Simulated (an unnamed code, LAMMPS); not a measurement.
# Amorphous poly(vinylidene fluoride) (as short chains C12F10H16) at 300 K (114 atoms): cost and accuracy of settings, part 2 of 3

One fixed geometry of amorphous poly(vinylidene fluoride) (as short chains C12F10H16) at 300 K (114 atoms) is solved on a ladder of settings. A setting counts as converged where the r.m.s. difference of forces stays under 1 % of the r.m.s. force.

unnamed code; Kohn-Sham DFT, PBE+D3(BJ), PAW (set soft_2), plane waves.

The cell: 36 C, 30 F and 48 H. The network of contacts between molecules at the start is that of the classical potential that made the cell. The density was typed from a rule of thumb and may lie off the real one at this temperature. The Brillouin zone is sampled at Γ only, in a cell whose shortest periodic width is 10 Å.

So far. Step 4 (Cutoff 250 eV): Forces differ from the reference by 270 meV/Å r.m.s., 26 % of their size, far over a tolerance of 1 %; the energy by +982 meV/atom, the pressure by +2.8 GPa and the gap by -0.075 eV. The setting is coarser than the default on purpose.

### Step 5. Cutoff 350 eV

The basis is cut, and this run measures the price in accuracy. It goes from 420 to 350 eV.

Contents of input.yaml:

```yaml
crystal:
  lattice:
    - [10.30155, 0.0, 0.0]
    - [0.0, 10.30155, 0.0]
    - [0.0, 0.0, 10.30155]
  atoms:
    [... the 114 atom lines of step 3 ...]
kpoints:
  mp_grid: { grid: [1, 1, 1] }
hamiltonian:
  xc: pbe
  dispersion: d3bj
scf:
  occupations: { method: fixed }
output:
  forces: true
  stress: true
  populations: true
  dos:
    method: { smearing: { sigma: 0.15 } }
    de: 0.1
    projected: { site_lists: { C: [C], F: [F], H: [H] } }
  eigenvalues: true
basis:
  ecutwfc: "350 eV"
```

The run is started by

```
> dft run input.yaml --threads 8 --pin off --max-ram 15872MiB --backend cpu --events-out ev --progress --plain --runs-dir out
```

Numbers of over 12 decimals in the logs are rounded to 6 here.

What it wrote:

```text
[...]
Crystal: 114 atoms, lattice volume = 1093.220 Å³
Basis set: ecut = 350 eV, 16279 PW (Γ), exchange–correlation on 128×128×128 points (8 copies of the dense FFT grid, shifted against one another)
Bands: 315, of which v1, the nominal top of the filled ones, is band 201 counted from 1 (200 counted from 0)
Symmetry: 1 space group operations
[...]
k-points: 1
[...]
SCF iter   1: F=—  HF=-34039.039575 eV  |F-HF|=—  |Δ(HF+E_count)|=         —  Δρ=6.71e-3  dr2=2.99e-1  ethr=1.77e-3  ⟨swp⟩=5.0  Hψ=1071  notcnv=0  defer=112
[...]
SCF iter   8: F=—  HF=-34039.024229 eV  |F-HF|=—  |Δ(HF+E_count)|=   1.65e-7  Δρ=6.85e-6  dr2=3.97e-7  ethr=5.64e-10  ⟨swp⟩=2.0  Hψ=410  notcnv=0  defer=112
SCF iter   9: F=-34039.024229 eV  HF=-34039.024229 eV  |F-HF|=1.24e-9  |Δ(HF+E_count)|=   2.10e-8  Δρ=1.52e-6  dr2=2.76e-8  ethr=2.49e-11  ⟨swp⟩=14.0  Hψ=2060  notcnv=0
SCF 1 converged in 9 iterations: F = -34039.024229 eV  dr2 = 2.76e-8
[...]
SCF converged after 9 iterations
Free energy (F): -34039.024229 eV
[...]
Internal energy: -34039.024229 eV  (E = F + TS)
E sigma→0 (E₀):  -34039.024229 eV
Fermi energy:    -0.484517 eV
[...]
Σ components = -34039.024229   (vs F -34039.024229, Δ=0.00e0)
--- Forces (eV/Å), atoms counted from 1 ---
  atom   1  C      1.24417942    -2.18856764    -1.19614034
  atom   2  C     -1.02126529     1.00053597     1.31106604
  atom   3  C      0.65054938     2.44426714    -0.22169184
  atom   4  F      0.03137084    -0.35722893     0.69119857
[...]
atom 114  H      0.12960674     0.52215609     0.23315246
  max |Σ_I F_I| component: 1.77e-4 eV/Å
--- Stress (GPa, compression-positive) ---
        6.000069      -0.076802       0.249731
       -0.076803       6.858744       1.398955
        0.249732       1.398955       5.383400
  P = ⅓ Tr σ = 6.0807 GPa (60.807 kbar)
--- Band table (eV) ---
[...]
--- Löwdin populations: 114 sites ---
  site symbol       q [e]
     0      C      4.4684
     1      C      4.2868
     2      C      3.3865
[...]
113      H      0.7956
  spilling = 0.009813 (of n_electrons = 402.000000)
```

The job ended after 3.7 s (8 threads of Intel Xeon Platinum 8488C (Sapphire Rapids), shared host; peak memory 1.1 GiB).

Forces differ from the reference by 27 meV/Å r.m.s., 2.6 % of their size, over a tolerance of 1 %; the energy by +41 meV/atom and the pressure by +0.11 GPa.

### Step 6. Support functions medium

The cell is solved in localised support functions. Besides, the program derives a nominal cutoff of 631 eV for this run, against the reference's 420.

This step: Kohn-Sham DFT, PBE+D3(BJ), PAW (set soft_2), localised support functions (medium) (unnamed code).

input.yaml, the sections that differ from step 5:

```yaml
scf:
  occupations: { method: fixed }
  eigensolver: { kind: { support_functions: { accuracy: medium } } }
  max_iter: 150
output:
  forces: true
  stress: true
  populations: true
  dos:
    method: { smearing: { sigma: 0.1 } }
    de: 0.1
    projected: { site_lists: { C: [C], F: [F], H: [H] } }
  eigenvalues: true
# crystal, kpoints, hamiltonian: as in step 5
# basis: removed
```

What it wrote:

```text
Warning: scf.eigensolver.kind.support_functions: disabling space-group detection — the functions' gradient is summed over unrotated k-points, so no spatial operation reduces the k-mesh or symmetrises the density; time reversal is kept, so that k and −k are solved as one point where they differ and the mesh holds both, and exact exchange and, on two spinor components, a DFT+U term hold to it where the run has them: [...]
Warning: basis.ecutwfc = 631 eV, auto-derived: no grid that the accuracy of the support functions lays serves the files at the lower one that their records recommend; a deck with other species or settings can derive another value
settings of this run that can trade accuracy for cost: scf.eigensolver.kind.support_functions [...]
[...]
Crystal: 114 atoms, lattice volume = 1093.220 Å³
Basis set: ecut = 631 eV, 39223 PW (Γ), exchange–correlation on 180×180×180 points (8 copies of the dense FFT grid, shifted against one another)
Bands: 242, of which v1, the nominal top of the filled ones, is band 201 counted from 1 (200 counted from 0)
Symmetry: 1 space group operations
k-points: 1
[...]
SCF iter   1: F=—  HF=-34107.959070 eV  |F-HF|=—  |Δ(HF+E_count)|=         —  Δρ=1.42e-1  dr2=2.37e2  ethr=1.00e-1
[...]
SCF iter  11: F=—  HF=-34044.209726 eV  |F-HF|=—  |Δ(HF+E_count)|=   1.67e-3  Δρ=4.16e-5  dr2=1.21e-5  ethr=1.67e-8  κ⁻¹=3.8e-7(r=7)
SCF iter  12: F=-34044.212921 eV  HF=-34044.212921 eV  |F-HF|=5.01e-7  |Δ(HF+E_count)|=   3.20e-3  Δρ=1.51e-5  dr2=2.09e-6  ethr=3.02e-9
SCF 1 converged in 12 iterations: F = -34044.237888 eV  dr2 = 2.09e-6
[...]
output.dos: on the support functions the solved levels are converged up to 8.595 eV from the Fermi level, so that the curves end at 8.010 eV, below the run's highest bands: a larger scf.n_extra_bands or scf.max_iter (beside forces or a stress its default or more) can extend them
SCF converged after 12 iterations
Stability not checked: this state was not tested for a lower state beside it, because the mixer in use, unlike msr1, does not test its closes by its own steps (another_mixer; see scf.mixing.algorithm and scf.lower_state_search)
Free energy (F): -34044.237888 eV
[...]
Internal energy: -34044.237888 eV  (E = F + TS)
E sigma→0 (E₀):  -34044.237888 eV
Fermi energy:    -0.479117 eV
[...]
Σ components = -34044.237888   (vs F -34044.237888, Δ=0.00e0)
--- Forces (eV/Å), atoms counted from 1 ---
  atom   1  C      1.24705760    -2.17145765    -1.13088682
  atom   2  C     -0.99791433     1.03621068     1.24207755
  atom   3  C      0.61952803     2.41102955    -0.19362354
  atom   4  F      0.06728861    -0.35919715     0.69465499
[...]
atom 114  H      0.11185378     0.56602552     0.23272126
  max |Σ_I F_I| component: 5.44e-3 eV/Å
--- Stress (GPa, compression-positive) ---
        5.813487      -0.063294       0.218440
       -0.063293       6.748737       1.411210
        0.218440       1.411214       5.269976
  P = ⅓ Tr σ = 5.9441 GPa (59.441 kbar)
--- Band table (eV) ---
[...]
--- Löwdin populations: 114 sites ---
  site symbol       q [e]
     0      C      4.4672
     1      C      4.2861
     2      C      3.3888
[...]
113      H      0.7960
  spilling = 0.009921 (of n_electrons = 402.000000)
[...]
```

Elapsed: 60 s, on 8 threads; peak memory 2.6 GiB; 7.3 min of CPU time.

The program notes that the band table was not solved further than the SCF left it and it switched symmetry off.

Keys that differ from the reference: support_functions.accuracy = "medium" and scf.max_iter = 150.

Forces differ from the reference by 6.2 meV/Å r.m.s., 0.60 % of their size, within a tolerance of 1 %; the energy by -5.2 meV/atom and the pressure by -0.026 GPa. It took 60 s and 12 cycles; the reference's time can't be set against it, since the two runs asked for unlike analyses.

### Step 7. Support functions high

The cell is solved in localised support functions. Besides, the program derives a nominal cutoff of 795 eV for this run, against the reference's 420.

This step: Kohn-Sham DFT, PBE+D3(BJ), PAW (set soft_2), localised support functions (high) (unnamed code).

Edit input.yaml of step 6 so:

```diff
@@ -14,3 +14,3 @@
   occupations: { method: fixed }
-  eigensolver: { kind: { support_functions: { accuracy: medium } } }
+  eigensolver: { kind: { support_functions: { accuracy: high } } }
   max_iter: 150
```

What it wrote:

```text
[...]
Crystal: 114 atoms, lattice volume = 1093.220 Å³
Basis set: ecut = 795 eV, 55515 PW (Γ), exchange–correlation on 240×240×240 points (8 copies of the dense FFT grid, shifted against one another)
Bands: 242, of which v1, the nominal top of the filled ones, is band 201 counted from 1 (200 counted from 0)
Symmetry: 1 space group operations
k-points: 1
[...]
SCF iter   1: F=—  HF=-34108.511088 eV  |F-HF|=—  |Δ(HF+E_count)|=         —  Δρ=1.42e-1  dr2=2.37e2  ethr=1.00e-1
[...]
SCF iter  19: F=—  HF=-34044.246644 eV  |F-HF|=—  |Δ(HF+E_count)|=   1.05e-4  Δρ=5.70e-7  dr2=4.39e-9  ethr=1.00e-12  κ⁻¹=1.0e0(r=1)
SCF iter  20: F=-34044.246892 eV  HF=-34044.246892 eV  |F-HF|=7.86e-10  |Δ(HF+E_count)|=   2.48e-4  Δρ=6.95e-7  dr2=3.29e-9  ethr=1.00e-12
SCF 1 converged in 20 iterations: F = -34044.248538 eV  dr2 = 3.29e-9
[...]
SCF converged after 20 iterations
[...]
Free energy (F): -34044.248538 eV
[...]
Internal energy: -34044.248538 eV  (E = F + TS)
E sigma→0 (E₀):  -34044.248538 eV
Fermi energy:    -0.479067 eV
[...]
Σ components = -34044.248538   (vs F -34044.248538, Δ=0.00e0)
--- Forces (eV/Å), atoms counted from 1 ---
  atom   1  C      1.24766681    -2.17132874    -1.13100864
  atom   2  C     -0.99792219     1.03633951     1.24166517
  atom   3  C      0.62007016     2.41090745    -0.19314162
  atom   4  F      0.06706530    -0.35992722     0.69448737
[...]
atom 114  H      0.11193700     0.56578170     0.23255260
  max |Σ_I F_I| component: 3.15e-4 eV/Å
--- Stress (GPa, compression-positive) ---
        5.805338      -0.062989       0.218628
       -0.062990       6.741939       1.411725
        0.218630       1.411726       5.262723
  P = ⅓ Tr σ = 5.9367 GPa (59.367 kbar)
--- Band table (eV) ---
[...]
--- Löwdin populations: 114 sites ---
  site symbol       q [e]
     0      C      4.4672
     1      C      4.2861
     2      C      3.3888
[...]
113      H      0.7961
  spilling = 0.009921 (of n_electrons = 402.000000)
[...]
```

Run time: 4.4 min. Hardware: 8 threads; peak memory 11 GiB.

Keys that differ from the reference: support_functions.accuracy = "high" and scf.max_iter = 150.

Forces differ from the reference by 6.1 meV/Å r.m.s., 0.60 % of their size, within a tolerance of 1 %; the energy by -5.3 meV/atom and the pressure by -0.034 GPa. It took 4.4 min and 20 cycles; the reference's time can't be set against it, since the two runs asked for unlike analyses.

### Step 8. Own harder PAW set (1050 eV)

The potentials are swapped, which tests an error that a higher cutoff doesn't remove. Both sets freeze the same number of core electrons. Besides, the cutoff goes from 420 to 1050 eV.

This step: Kohn-Sham DFT, PBE+D3(BJ), PAW (dft set), plane waves (unnamed code).

input.yaml, the sections that differ from step 7:

```yaml
hamiltonian:
  xc: pbe
  dispersion: d3bj
  pseudopotentials: { kind: paw, source: dft }
scf:
  occupations: { method: fixed }
output:
  forces: true
  stress: true
  populations: intrinsic
  dos:
    method: { smearing: { sigma: 0.08 } }
    de: 0.1
    projected: { site_lists: { C: [C], F: [F], H: [H] } }
  eigenvalues: true
# crystal, kpoints: as in step 7
```

What it wrote:

```text
[...]
Crystal: 114 atoms, lattice volume = 1093.220 Å³
Basis set: ecut = 1050 eV, 84439 PW (Γ), exchange–correlation on 240×240×240 points (8 copies of the dense FFT grid, shifted against one another)
Bands: 315, of which v1, the nominal top of the filled ones, is band 201 counted from 1 (200 counted from 0)
Symmetry: 1 space group operations
[...]
k-points: 1
[...]
SCF iter   1: F=—  HF=-34137.033176 eV  |F-HF|=—  |Δ(HF+E_count)|=         —  Δρ=1.48e-1  dr2=2.70e2  ethr=3.10e-3  ⟨swp⟩=5.0  Hψ=1443  notcnv=0  defer=112
[...]
SCF iter  10: F=—  HF=-34044.077257 eV  |F-HF|=—  |Δ(HF+E_count)|=   5.29e-7  Δρ=6.43e-6  dr2=2.57e-7  ethr=5.36e-10  ⟨swp⟩=2.0  Hψ=411  notcnv=0  defer=109
SCF iter  11: F=-34044.077257 eV  HF=-34044.077257 eV  |F-HF|=1.21e-8  |Δ(HF+E_count)|=   4.11e-8  Δρ=1.86e-6  dr2=2.32e-8  ethr=2.49e-11  ⟨swp⟩=17.0  Hψ=2466  notcnv=0
SCF 1 converged in 11 iterations: F = -34044.077257 eV  dr2 = 2.32e-8
[...]
SCF converged after 11 iterations
Free energy (F): -34044.077257 eV
[...]
Internal energy: -34044.077257 eV  (E = F + TS)
E sigma→0 (E₀):  -34044.077257 eV
Fermi energy:    -0.481753 eV
[...]
Σ components = -34044.077257   (vs F -34044.077257, Δ=0.00e0)
--- Forces (eV/Å), atoms counted from 1 ---
  atom   1  C      1.24582231    -2.16088732    -1.13557379
  atom   2  C     -0.99554438     1.03059902     1.24389741
  atom   3  C      0.63989635     2.42055836    -0.22612259
  atom   4  F      0.02480921    -0.35361536     0.70047745
[...]
atom 114  H      0.11535809     0.56075598     0.23131362
  max |Σ_I F_I| component: 1.79e-5 eV/Å
--- Stress (GPa, compression-positive) ---
        5.922606      -0.076753       0.234258
       -0.076753       6.833563       1.405865
        0.234258       1.405865       5.363899
  P = ⅓ Tr σ = 6.0400 GPa (60.400 kbar)
--- Band table (eV) ---
[...]
--- intrinsic populations: 114 sites ---
  site symbol       q [e]
     0      C      4.5165
     1      C      4.3350
     2      C      3.4260
[...]
113      H      0.8151
  spilling = -0.000000 (of n_electrons = 402.000000)
```

The job ended after 19 s (8 threads; peak memory 4.4 GiB; 2.3 min of CPU time).

Keys that differ from the reference: hamiltonian.pseudopotentials.kind = "paw" and hamiltonian.pseudopotentials.source = "dft".

Forces differ from the reference by 14 meV/Å r.m.s., 1.3 % of their size; the pressure by +0.070 GPa. It took 19 s and 11 cycles; the reference's time can't be set against it, since the two runs asked for unlike analyses.

### Step 9. Functional LDA (no dispersion)

LDA has no gradient correction and tends to overbind. Besides, the dispersion term is dropped.

This step: Kohn-Sham DFT, LDA, PAW (set soft_2), plane waves (unnamed code).

Edit input.yaml of step 8 so:

```diff
@@ -10,5 +10,3 @@
 hamiltonian:
-  xc: pbe
-  dispersion: d3bj
-  pseudopotentials: { kind: paw, source: dft }
+  xc: lda
 scf:
@@ -18,3 +16,3 @@
   stress: true
-  populations: intrinsic
+  populations: true
   dos:
```

What it wrote:

```text
[...]
Crystal: 114 atoms, lattice volume = 1093.220 Å³
Basis set: ecut = 420 eV, 21367 PW (Γ)
Bands: 315, of which v1, the nominal top of the filled ones, is band 201 counted from 1 (200 counted from 0)
Symmetry: 1 space group operations
[...]
k-points: 1
[...]
SCF iter   1: F=—  HF=-33300.755305 eV  |F-HF|=—  |Δ(HF+E_count)|=         —  Δρ=1.11e-2  dr2=9.17e-1  ethr=1.77e-3  ⟨swp⟩=5.0  Hψ=1079  notcnv=0  defer=112
[...]
SCF iter   9: F=—  HF=-33300.433407 eV  |F-HF|=—  |Δ(HF+E_count)|=   3.65e-7  Δρ=3.47e-6  dr2=1.10e-7  ethr=2.49e-11  ⟨swp⟩=15.0  Hψ=2104  notcnv=0
SCF iter  10: F=-33300.433407 eV  HF=-33300.433407 eV  |F-HF|=5.05e-9  |Δ(HF+E_count)|=   5.77e-8  Δρ=1.47e-6  dr2=1.97e-8  ethr=2.49e-11  ⟨swp⟩=4.0  Hψ=862  notcnv=0
SCF 1 converged in 10 iterations: F = -33300.433407 eV  dr2 = 1.97e-8
[...]
SCF converged after 10 iterations
Free energy (F): -33300.433407 eV
[...]
Internal energy: -33300.433407 eV  (E = F + TS)
E sigma→0 (E₀):  -33300.433407 eV
Fermi energy:    -0.738856 eV
[...]
Σ components = -33300.433407   (vs F -33300.433407, Δ=0.00e0)
--- Forces (eV/Å), atoms counted from 1 ---
  atom   1  C      1.18502384    -2.41111186    -1.63446308
  atom   2  C     -1.27615373     0.58783095     1.77595080
  atom   3  C      0.48024166     2.31700113     0.03294858
  atom   4  F      0.70153258    -0.42797836     0.51268879
[...]
atom 114  H      0.15134283     0.31674072     0.23867866
  max |Σ_I F_I| component: 2.25e-4 eV/Å
--- Stress (GPa, compression-positive) ---
        2.188897      -0.132381       0.291957
       -0.132381       2.875863       1.247078
        0.291957       1.247078       1.560517
  P = ⅓ Tr σ = 2.2084 GPa (22.084 kbar)
--- Band table (eV) ---
[...]
--- Löwdin populations: 114 sites ---
  site symbol       q [e]
     0      C      4.5010
     1      C      4.3072
     2      C      3.3993
[...]
113      H      0.7909
  spilling = 0.009314 (of n_electrons = 402.000000)
```

The job ended after 4.9 s (8 threads; peak memory 1.3 GiB).

Keys that differ from the reference: hamiltonian.dispersion removed and hamiltonian.xc = "lda".

Forces differ from the reference by 311 meV/Å r.m.s., 30 % of their size; the pressure by -3.8 GPa and the gap by -0.24 eV.

### Step 10. All settings compared

Differences are against the plane-wave reference (Kohn-Sham DFT, PBE+D3(BJ), PAW (set soft_2), plane waves), whose r.m.s. force component is 1.02 eV/Å. Energies are set beside the reference only for runs with its functional, potentials and electron count. The program adds a Pulay correction for the finite basis to its stress, so pressure follows the cutoff otherwise than in a code without one. Times are for 8 threads of Intel Xeon Platinum 8488C (Sapphire Rapids), shared host. The reference's time includes ELF and grids, which some other runs skip.

```csv
run,"Δ force, r.m.s. (meV/Å)",share of r.m.s. force (%),Δ energy (meV/atom),Δ pressure (GPa),Δ gap (eV),cycles,time,host memory (GiB)
reference,-,-,-,-,-,9,6 s,1.4
cutoff 250 eV,270,26.3,982,2.78,-0.0748,10,3.7 s,0.85
cutoff 350 eV,26.7,2.61,40.5,0.110,0.0017,9,3.7 s,1.1
support functions medium,6.19,0.605,-5.19,-0.0264,2.0e-4,12,60 s,2.6
support functions high,6.12,0.599,-5.28,-0.0338,1.0e-4,20,4.4 min,11
own harder PAW set (1050 eV),13.7,1.34,-,0.0696,-9.0e-4,11,19 s,4.4
functional LDA (no dispersion),311,30.4,-,-3.76,-0.244,10,4.9 s,1.3
```

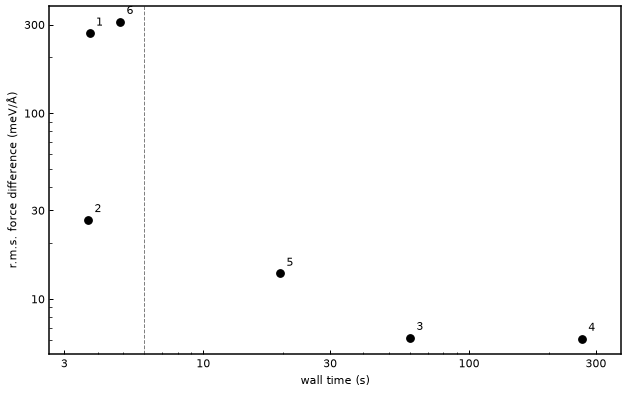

Force difference from the reference against wall time; the dashed line marks the reference's time. Points: 1 cutoff 250 eV; 2 cutoff 350 eV; 3 support functions medium; 4 support functions high; 5 own harder PAW set (1050 eV); 6 functional LDA (no dispersion).

(Continued in part 3 of 3.)

[Logs are printed without paths, hosts, clocks, repeated set-up lines and the standing remarks that a program may print on its own settings, such as how far it seeks lower states.]

[Hosts, paths, dates, database ids (printed as entryN), source tags and the programs' standing remarks are cut or masked in the printed files.]
